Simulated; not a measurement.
**CH₄BrFMg: molecular dynamics (part 1 of 4)**

- system: CH₄BrFMg
- method: RKS PBE/def2-SVP

It belongs to a series of runs on one base structure; here: dynamics from the highest image of the converged band. Figures and captions count atoms from 1; the log counts them from 0 in places.

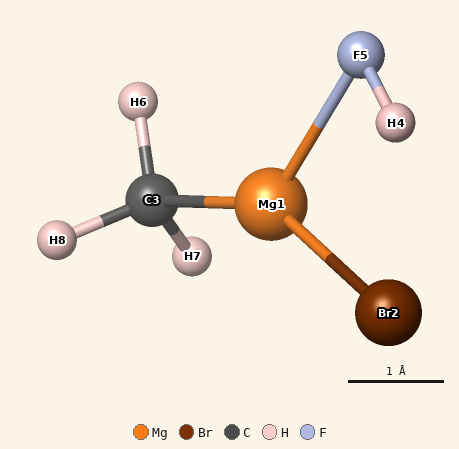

The starting structure (ball-and-stick view, seen at a tilt; atoms are numbered from 1 in the order of the input). Sticks mark near contacts. Bond lengths as drawn: Br–Mg 2.51 Å, C–H 1.11 Å, C–Mg 2.09 Å, F–H 1.01 Å and F–Mg 2.07 Å.

The input:
```yaml
crystal:
  periodic: [false, false, false]
  atoms:
    - { symbol: Mg, position_ang: [0.492343, 0.135039, 0.138947] }
    - { symbol: Br, position_ang: [2.831996, 0.946097, 0.56094] }
    - { symbol: C, position_ang: [-1.300125, 0.052075, -0.931335] }
    - { symbol: H, position_ang: [1.904934, -0.375896, 1.77895] }
    - { symbol: F, position_ang: [1.021412, -0.86305, 1.872254] }
    - { symbol: H, position_ang: [-2.017129, -0.65395, -0.461584] }
    - { symbol: H, position_ang: [-1.795489, 1.044814, -0.981103] }
    - { symbol: H, position_ang: [-1.138042, -0.28503, -1.977069] }
basis:
  gaussian: { orbitals: def2-SVP }
hamiltonian:
  xc: pbe
md:
  timestep: 0.5
  n_steps: 200
  ensemble: nve
  temperature: 100.0
  initial_velocities: maxwell_boltzmann
  seed: 7963
```

Command:
```bash
dft run input.yaml --threads 2 --pin off --max-ram 3072MiB --backend cpu --events-out ev --progress --plain --runs-dir out
```

The program's output:
```
Engine: dft, x86_64-unknown-linux-gnu
Functional definition: PBE
  parameter kappa = 0.804
  parameter beta = 0.06672455060314922
  exchange = pbe_x(kappa = kappa, mu = beta*pi^2/3)
  correlation = pbe_c(beta = beta)
1062 factors; their error is unknown
mean field evaluation 1: about -79270.9598 eV, gradient 6.4e1 eV
mean field evaluation 2: about -79243.4447 eV, gradient 1.0e2 eV
mean field evaluation 4: about -79280.8865 eV, gradient 9.5e0 eV
mean field evaluation 8: about -79281.1082 eV, gradient 2.7e-1 eV
mean field evaluation 16: about -79281.0217 eV, gradient 5.8e-5 eV
mean field -79281.02173751 eV, -2913.5238102470 hartree, gradient 5.8e-5 eV, S^2 0.000000; 0 other end points of the search recorded, 0 dependent functions left out
the calculation of the forces begins
reference -79281.02178384 eV, -2913.5238119493 hartree; 33, 33 occupied and 65, 65 virtual orbitals, 1062 factors
md step     0: t =     0.00 fs  T =   100.0 K  F+E_penalty+E_count = -79281.02173751 eV  E_kin = 0.077556 eV  conserved = -79280.94418151 eV  (26 SCF iters)
these checks for a lower state are left out or cut short: starts, cluster_reference, orbital_swaps, neighbouring_geometries, increment
1062 factors; their error is unknown
mean field -79281.02073211 eV, -2913.5237732989 hartree, gradient 1.3e-5 eV, S^2 0.000000; 0 other end points of the search recorded, 0 dependent functions left out
the calculation of the forces begins
reference -79281.02077841 eV, -2913.5237750006 hartree; 33, 33 occupied and 65, 65 virtual orbitals, 1062 factors
md step     1: t =     0.50 fs  T =    98.7 K  F+E_penalty+E_count = -79281.02073211 eV  E_kin = 0.076564 eV  conserved = -79280.94416842 eV  (29 SCF iters)
[... from here on the SCF iterations and repeated set-up lines of each step are left out, up to the last step ...]
md step     2: t =     1.00 fs  T =    95.1 K  F+E_penalty+E_count = -79281.01791057 eV  E_kin = 0.073782 eV  conserved = -79280.94412885 eV  (28 SCF iters)
md step     3: t =     1.50 fs  T =    90.0 K  F+E_penalty+E_count = -79281.01389858 eV  E_kin = 0.069824 eV  conserved = -79280.94407408 eV  (28 SCF iters)
md step     4: t =     2.00 fs  T =    84.5 K  F+E_penalty+E_count = -79281.00955547 eV  E_kin = 0.065534 eV  conserved = -79280.94402134 eV  (29 SCF iters)
md step     5: t =     2.50 fs  T =    79.6 K  F+E_penalty+E_count = -79281.00570630 eV  E_kin = 0.061719 eV  conserved = -79280.94398760 eV  (29 SCF iters)
md step     6: t =     3.00 fs  T =    75.9 K  F+E_penalty+E_count = -79281.00287965 eV  E_kin = 0.058897 eV  conserved = -79280.94398269 eV  (22 SCF iters)
md step     7: t =     3.50 fs  T =    73.7 K  F+E_penalty+E_count = -79281.00115547 eV  E_kin = 0.057150 eV  conserved = -79280.94400513 eV  (21 SCF iters)
md step     8: t =     4.00 fs  T =    72.4 K  F+E_penalty+E_count = -79281.00018563 eV  E_kin = 0.056142 eV  conserved = -79280.94404351 eV  (23 SCF iters)
md step     9: t =     4.50 fs  T =    71.3 K  F+E_penalty+E_count = -79280.99937162 eV  E_kin = 0.055291 eV  conserved = -79280.94408112 eV  (29 SCF iters)
md step    10: t =     5.00 fs  T =    69.7 K  F+E_penalty+E_count = -79280.99812132 eV  E_kin = 0.054018 eV  conserved = -79280.94410324 eV  (29 SCF iters)
md step    11: t =     5.50 fs  T =    67.0 K  F+E_penalty+E_count = -79280.99607854 eV  E_kin = 0.051976 eV  conserved = -79280.94410230 eV  (30 SCF iters)
md step    12: t =     6.00 fs  T =    63.4 K  F+E_penalty+E_count = -79280.99324597 eV  E_kin = 0.049167 eV  conserved = -79280.94407909 eV  (29 SCF iters)
md step    13: t =     6.50 fs  T =    59.2 K  F+E_penalty+E_count = -79280.98997575 eV  E_kin = 0.045934 eV  conserved = -79280.94404156 eV  (21 SCF iters)
md step    14: t =     7.00 fs  T =    55.2 K  F+E_penalty+E_count = -79280.98684860 eV  E_kin = 0.042847 eV  conserved = -79280.94400124 eV  (22 SCF iters)
md step    15: t =     7.50 fs  T =    52.3 K  F+E_penalty+E_count = -79280.98449361 eV  E_kin = 0.040524 eV  conserved = -79280.94396975 eV  (22 SCF iters)
md step    16: t =     8.00 fs  T =    50.9 K  F+E_penalty+E_count = -79280.98340464 eV  E_kin = 0.039449 eV  conserved = -79280.94395588 eV  (23 SCF iters)
md step    17: t =     8.50 fs  T =    51.4 K  F+E_penalty+E_count = -79280.98379928 eV  E_kin = 0.039835 eV  conserved = -79280.94396386 eV  (22 SCF iters)
md step    18: t =     9.00 fs  T =    53.6 K  F+E_penalty+E_count = -79280.98554991 eV  E_kin = 0.041557 eV  conserved = -79280.94399272 eV  (22 SCF iters)
md step    19: t =     9.50 fs  T =    56.9 K  F+E_penalty+E_count = -79280.98819949 eV  E_kin = 0.044163 eV  conserved = -79280.94403640 eV  (22 SCF iters)
md step    20: t =    10.00 fs  T =    60.6 K  F+E_penalty+E_count = -79280.99105973 eV  E_kin = 0.046975 eV  conserved = -79280.94408461 eV  (28 SCF iters)
md step    21: t =    10.50 fs  T =    63.5 K  F+E_penalty+E_count = -79280.99337398 eV  E_kin = 0.049249 eV  conserved = -79280.94412513 eV  (29 SCF iters)
md step    22: t =    11.00 fs  T =    64.9 K  F+E_penalty+E_count = -79280.99451047 eV  E_kin = 0.050364 eV  conserved = -79280.94414674 eV  (30 SCF iters)
md step    23: t =    11.50 fs  T =    64.5 K  F+E_penalty+E_count = -79280.99413736 eV  E_kin = 0.049995 eV  conserved = -79280.94414268 eV  (29 SCF iters)
md step    24: t =    12.00 fs  T =    62.2 K  F+E_penalty+E_count = -79280.99232445 eV  E_kin = 0.048211 eV  conserved = -79280.94411386 eV  (29 SCF iters)
md step    25: t =    12.50 fs  T =    58.6 K  F+E_penalty+E_count = -79280.98952613 eV  E_kin = 0.045457 eV  conserved = -79280.94406954 eV  (28 SCF iters)
md step    26: t =    13.00 fs  T =    54.7 K  F+E_penalty+E_count = -79280.98643502 eV  E_kin = 0.042410 eV  conserved = -79280.94402495 eV  (29 SCF iters)
md step    27: t =    13.50 fs  T =    51.3 K  F+E_penalty+E_count = -79280.98374527 eV  E_kin = 0.039749 eV  conserved = -79280.94399579 eV  (22 SCF iters)
md step    28: t =    14.00 fs  T =    48.9 K  F+E_penalty+E_count = -79280.98191045 eV  E_kin = 0.037919 eV  conserved = -79280.94399183 eV  (22 SCF iters)
md step    29: t =    14.50 fs  T =    47.7 K  F+E_penalty+E_count = -79280.98099358 eV  E_kin = 0.036981 eV  conserved = -79280.94401273 eV  (21 SCF iters)
md step    30: t =    15.00 fs  T =    47.2 K  F+E_penalty+E_count = -79280.98067194 eV  E_kin = 0.036624 eV  conserved = -79280.94404842 eV  (22 SCF iters)
md step    31: t =    15.50 fs  T =    46.8 K  F+E_penalty+E_count = -79280.98039117 eV  E_kin = 0.036307 eV  conserved = -79280.94408370 eV  (28 SCF iters)
md step    32: t =    16.00 fs  T =    45.8 K  F+E_penalty+E_count = -79280.97959868 eV  E_kin = 0.035494 eV  conserved = -79280.94410480 eV  (28 SCF iters)
md step    33: t =    16.50 fs  T =    43.7 K  F+E_penalty+E_count = -79280.97795947 eV  E_kin = 0.033855 eV  conserved = -79280.94410405 eV  (29 SCF iters)
md step    34: t =    17.00 fs  T =    40.5 K  F+E_penalty+E_count = -79280.97547781 eV  E_kin = 0.031396 eV  conserved = -79280.94408180 eV  (29 SCF iters)
md step    35: t =    17.50 fs  T =    36.7 K  F+E_penalty+E_count = -79280.97249530 eV  E_kin = 0.028450 eV  conserved = -79280.94404511 eV  (28 SCF iters)
md step    36: t =    18.00 fs  T =    33.0 K  F+E_penalty+E_count = -79280.96958286 eV  E_kin = 0.025578 eV  conserved = -79280.94400473 eV  (22 SCF iters)
md step    37: t =    18.50 fs  T =    30.2 K  F+E_penalty+E_count = -79280.96737306 eV  E_kin = 0.023401 eV  conserved = -79280.94397169 eV  (22 SCF iters)
md step    38: t =    19.00 fs  T =    28.9 K  F+E_penalty+E_count = -79280.96638523 eV  E_kin = 0.022431 eV  conserved = -79280.94395469 eV  (22 SCF iters)
md step    39: t =    19.50 fs  T =    29.6 K  F+E_penalty+E_count = -79280.96688699 eV  E_kin = 0.022929 eV  conserved = -79280.94395829 eV  (21 SCF iters)
md step    40: t =    20.00 fs  T =    32.0 K  F+E_penalty+E_count = -79280.96882093 eV  E_kin = 0.024839 eV  conserved = -79280.94398216 eV  (23 SCF iters)
md step    41: t =    20.50 fs  T =    35.8 K  F+E_penalty+E_count = -79280.97180994 eV  E_kin = 0.027789 eV  conserved = -79280.94402108 eV  (22 SCF iters)
md step    42: t =    21.00 fs  T =    40.2 K  F+E_penalty+E_count = -79280.97524080 eV  E_kin = 0.031175 eV  conserved = -79280.94406591 eV  (28 SCF iters)
md step    43: t =    21.50 fs  T =    44.2 K  F+E_penalty+E_count = -79280.97841079 eV  E_kin = 0.034306 eV  conserved = -79280.94410525 eV  (28 SCF iters)
md step    44: t =    22.00 fs  T =    47.2 K  F+E_penalty+E_count = -79280.98070762 eV  E_kin = 0.036579 eV  conserved = -79280.94412834 eV  (29 SCF iters)
md step    45: t =    22.50 fs  T =    48.5 K  F+E_penalty+E_count = -79280.98177702 eV  E_kin = 0.037649 eV  conserved = -79280.94412846 eV  (29 SCF iters)
md step    46: t =    23.00 fs  T =    48.4 K  F+E_penalty+E_count = -79280.98162518 eV  E_kin = 0.037519 eV  conserved = -79280.94410581 eV  (30 SCF iters)
md step    47: t =    23.50 fs  T =    47.1 K  F+E_penalty+E_count = -79280.98061187 eV  E_kin = 0.036543 eV  conserved = -79280.94406855 eV  (29 SCF iters)
md step    48: t =    24.00 fs  T =    45.5 K  F+E_penalty+E_count = -79280.97932087 eV  E_kin = 0.035290 eV  conserved = -79280.94403064 eV  (29 SCF iters)
md step    49: t =    24.50 fs  T =    44.3 K  F+E_penalty+E_count = -79280.97834299 eV  E_kin = 0.034336 eV  conserved = -79280.94400668 eV  (22 SCF iters)
md step    50: t =    25.00 fs  T =    43.9 K  F+E_penalty+E_count = -79280.97805080 eV  E_kin = 0.034045 eV  conserved = -79280.94400583 eV  (22 SCF iters)
md step    51: t =    25.50 fs  T =    44.4 K  F+E_penalty+E_count = -79280.97845804 eV  E_kin = 0.034430 eV  conserved = -79280.94402780 eV  (22 SCF iters)
md step    52: t =    26.00 fs  T =    45.3 K  F+E_penalty+E_count = -79280.97922386 eV  E_kin = 0.035161 eV  conserved = -79280.94406314 eV  (23 SCF iters)
md step    53: t =    26.50 fs  T =    46.0 K  F+E_penalty+E_count = -79280.97979747 eV  E_kin = 0.035700 eV  conserved = -79280.94409738 eV  (22 SCF iters)
md step    54: t =    27.00 fs  T =    45.8 K  F+E_penalty+E_count = -79280.97963882 eV  E_kin = 0.035521 eV  conserved = -79280.94411792 eV  (28 SCF iters)
md step    55: t =    27.50 fs  T =    44.2 K  F+E_penalty+E_count = -79280.97842050 eV  E_kin = 0.034303 eV  conserved = -79280.94411740 eV  (29 SCF iters)
md step    56: t =    28.00 fs  T =    41.3 K  F+E_penalty+E_count = -79280.97614249 eV  E_kin = 0.032046 eV  conserved = -79280.94409621 eV  (28 SCF iters)
md step    57: t =    28.50 fs  T =    37.5 K  F+E_penalty+E_count = -79280.97312931 eV  E_kin = 0.029068 eV  conserved = -79280.94406101 eV  (22 SCF iters)
md step    58: t =    29.00 fs  T =    33.4 K  F+E_penalty+E_count = -79280.96992865 eV  E_kin = 0.025907 eV  conserved = -79280.94402178 eV  (22 SCF iters)
md step    59: t =    29.50 fs  T =    29.9 K  F+E_penalty+E_count = -79280.96715551 eV  E_kin = 0.023167 eV  conserved = -79280.94398870 eV  (23 SCF iters)
md step    60: t =    30.00 fs  T =    27.5 K  F+E_penalty+E_count = -79280.96533112 eV  E_kin = 0.021361 eV  conserved = -79280.94396969 eV  (23 SCF iters)
md step    61: t =    30.50 fs  T =    26.8 K  F+E_penalty+E_count = -79280.96475608 eV  E_kin = 0.020787 eV  conserved = -79280.94396904 eV  (22 SCF iters)
md step    62: t =    31.00 fs  T =    27.7 K  F+E_penalty+E_count = -79280.96544187 eV  E_kin = 0.021455 eV  conserved = -79280.94398658 eV  (22 SCF iters)
md step    63: t =    31.50 fs  T =    29.8 K  F+E_penalty+E_count = -79280.96711204 eV  E_kin = 0.023094 eV  conserved = -79280.94401809 eV  (21 SCF iters)
md step    64: t =    32.00 fs  T =    32.5 K  F+E_penalty+E_count = -79280.96927058 eV  E_kin = 0.025215 eV  conserved = -79280.94405581 eV  (22 SCF iters)
md step    65: t =    32.50 fs  T =    35.1 K  F+E_penalty+E_count = -79280.97132562 eV  E_kin = 0.027236 eV  conserved = -79280.94409007 eV  (27 SCF iters)
md step    66: t =    33.00 fs  T =    36.9 K  F+E_penalty+E_count = -79280.97274288 eV  E_kin = 0.028631 eV  conserved = -79280.94411152 eV  (29 SCF iters)
md step    67: t =    33.50 fs  T =    37.5 K  F+E_penalty+E_count = -79280.97319167 eV  E_kin = 0.029078 eV  conserved = -79280.94411402 eV  (29 SCF iters)
md step    68: t =    34.00 fs  T =    36.8 K  F+E_penalty+E_count = -79280.97263915 eV  E_kin = 0.028542 eV  conserved = -79280.94409705 eV  (29 SCF iters)
md step    69: t =    34.50 fs  T =    35.2 K  F+E_penalty+E_count = -79280.97135480 eV  E_kin = 0.027288 eV  conserved = -79280.94406687 eV  (29 SCF iters)
md step    70: t =    35.00 fs  T =    33.2 K  F+E_penalty+E_count = -79280.96981164 eV  E_kin = 0.025777 eV  conserved = -79280.94403502 eV  (29 SCF iters)
md step    71: t =    35.50 fs  T =    31.6 K  F+E_penalty+E_count = -79280.96850890 eV  E_kin = 0.024495 eV  conserved = -79280.94401344 eV  (22 SCF iters)
md step    72: t =    36.00 fs  T =    30.7 K  F+E_penalty+E_count = -79280.96778244 eV  E_kin = 0.023772 eV  conserved = -79280.94401062 eV  (22 SCF iters)
md step    73: t =    36.50 fs  T =    30.5 K  F+E_penalty+E_count = -79280.96767645 eV  E_kin = 0.023649 eV  conserved = -79280.94402724 eV  (22 SCF iters)
md step    74: t =    37.00 fs  T =    30.8 K  F+E_penalty+E_count = -79280.96793318 eV  E_kin = 0.023877 eV  conserved = -79280.94405615 eV  (23 SCF iters)
md step    75: t =    37.50 fs  T =    31.0 K  F+E_penalty+E_count = -79280.96810237 eV  E_kin = 0.024017 eV  conserved = -79280.94408570 eV  (22 SCF iters)
md step    76: t =    38.00 fs  T =    30.5 K  F+E_penalty+E_count = -79280.96772103 eV  E_kin = 0.023616 eV  conserved = -79280.94410462 eV  (22 SCF iters)
md step    77: t =    38.50 fs  T =    28.9 K  F+E_penalty+E_count = -79280.96648882 eV  E_kin = 0.022383 eV  conserved = -79280.94410608 eV  (23 SCF iters)
md step    78: t =    39.00 fs  T =    26.2 K  F+E_penalty+E_count = -79280.96437614 eV  E_kin = 0.020287 eV  conserved = -79280.94408944 eV  (23 SCF iters)
md step    79: t =    39.50 fs  T =    22.7 K  F+E_penalty+E_count = -79280.96163757 eV  E_kin = 0.017578 eV  conserved = -79280.94405941 eV  (23 SCF iters)
md step    80: t =    40.00 fs  T =    19.0 K  F+E_penalty+E_count = -79280.95874018 eV  E_kin = 0.014716 eV  conserved = -79280.94402392 eV  (23 SCF iters)
md step    81: t =    40.50 fs  T =    15.8 K  F+E_penalty+E_count = -79280.95624010 eV  E_kin = 0.012248 eV  conserved = -79280.94399161 eV  (23 SCF iters)
md step    82: t =    41.00 fs  T =    13.8 K  F+E_penalty+E_count = -79280.95464583 eV  E_kin = 0.010676 eV  conserved = -79280.94396986 eV  (23 SCF iters)
md step    83: t =    41.50 fs  T =    13.3 K  F+E_penalty+E_count = -79280.95430095 eV  E_kin = 0.010338 eV  conserved = -79280.94396327 eV  (21 SCF iters)
md step    84: t =    42.00 fs  T =    14.6 K  F+E_penalty+E_count = -79280.95530919 eV  E_kin = 0.011336 eV  conserved = -79280.94397318 eV  (22 SCF iters)
md step    85: t =    42.50 fs  T =    17.4 K  F+E_penalty+E_count = -79280.95751394 eV  E_kin = 0.013517 eV  conserved = -79280.94399721 eV  (22 SCF iters)
md step    86: t =    43.00 fs  T =    21.3 K  F+E_penalty+E_count = -79280.96053704 eV  E_kin = 0.016507 eV  conserved = -79280.94402957 eV  (22 SCF iters)
md step    87: t =    43.50 fs  T =    25.5 K  F+E_penalty+E_count = -79280.96387181 eV  E_kin = 0.019810 eV  conserved = -79280.94406203 eV  (22 SCF iters)
md step    88: t =    44.00 fs  T =    29.6 K  F+E_penalty+E_count = -79280.96701332 eV  E_kin = 0.022927 eV  conserved = -79280.94408583 eV  (27 SCF iters)
md step    89: t =    44.50 fs  T =    32.9 K  F+E_penalty+E_count = -79280.96959546 eV  E_kin = 0.025501 eV  conserved = -79280.94409422 eV  (29 SCF iters)
md step    90: t =    45.00 fs  T =    35.3 K  F+E_penalty+E_count = -79280.97149413 eV  E_kin = 0.027409 eV  conserved = -79280.94408516 eV  (29 SCF iters)
md step    91: t =    45.50 fs  T =    37.1 K  F+E_penalty+E_count = -79280.97285619 eV  E_kin = 0.028793 eV  conserved = -79280.94406279 eV  (29 SCF iters)
md step    92: t =    46.00 fs  T =    38.7 K  F+E_penalty+E_count = -79280.97403276 eV  E_kin = 0.029996 eV  conserved = -79280.94403662 eV  (22 SCF iters)
md step    93: t =    46.50 fs  T =    40.5 K  F+E_penalty+E_count = -79280.97543059 eV  E_kin = 0.031412 eV  conserved = -79280.94401820 eV  (21 SCF iters)
md step    94: t =    47.00 fs  T =    43.0 K  F+E_penalty+E_count = -79280.97733384 eV  E_kin = 0.033318 eV  conserved = -79280.94401629 eV  (22 SCF iters)
md step    95: t =    47.50 fs  T =    46.1 K  F+E_penalty+E_count = -79280.97977009 eV  E_kin = 0.035737 eV  conserved = -79280.94403291 eV  (22 SCF iters)
md step    96: t =    48.00 fs  T =    49.5 K  F+E_penalty+E_count = -79280.98247992 eV  E_kin = 0.038418 eV  conserved = -79280.94406236 eV  (22 SCF iters)
md step    97: t =    48.50 fs  T =    52.7 K  F+E_penalty+E_count = -79280.98500426 eV  E_kin = 0.040910 eV  conserved = -79280.94409388 eV  (23 SCF iters)
md step    98: t =    49.00 fs  T =    55.1 K  F+E_penalty+E_count = -79280.98685012 eV  E_kin = 0.042734 eV  conserved = -79280.94411627 eV  (29 SCF iters)
md step    99: t =    49.50 fs  T =    56.1 K  F+E_penalty+E_count = -79280.98766440 eV  E_kin = 0.043542 eV  conserved = -79280.94412215 eV  (29 SCF iters)
md step   100: t =    50.00 fs  T =    55.8 K  F+E_penalty+E_count = -79280.98735017 eV  E_kin = 0.043240 eV  conserved = -79280.94411003 eV  (29 SCF iters)
md step   101: t =    50.50 fs  T =    54.2 K  F+E_penalty+E_count = -79280.98609277 eV  E_kin = 0.042009 eV  conserved = -79280.94408374 eV  (29 SCF iters)
md step   102: t =    51.00 fs  T =    51.9 K  F+E_penalty+E_count = -79280.98430173 eV  E_kin = 0.040251 eV  conserved = -79280.94405043 eV  (22 SCF iters)
md step   103: t =    51.50 fs  T =    49.6 K  F+E_penalty+E_count = -79280.98249921 eV  E_kin = 0.038481 eV  conserved = -79280.94401821 eV  (22 SCF iters)
md step   104: t =    52.00 fs  T =    48.0 K  F+E_penalty+E_count = -79280.98119281 eV  E_kin = 0.037199 eV  conserved = -79280.94399402 eV  (23 SCF iters)
md step   105: t =    52.50 fs  T =    47.4 K  F+E_penalty+E_count = -79280.98076446 eV  E_kin = 0.036782 eV  conserved = -79280.94398254 eV  (23 SCF iters)
md step   106: t =    53.00 fs  T =    48.2 K  F+E_penalty+E_count = -79280.98139554 eV  E_kin = 0.037410 eV  conserved = -79280.94398545 eV  (23 SCF iters)
```

Cost: the PBE/def2-SVP dynamics run behind this (8 atoms in its input) took 3.5 min (wall time) on 2 threads of Intel Xeon Platinum 8488C (Sapphire Rapids), with a peak memory of 0.16 GiB. The host was shared, so the time is rough. The program was a development build.
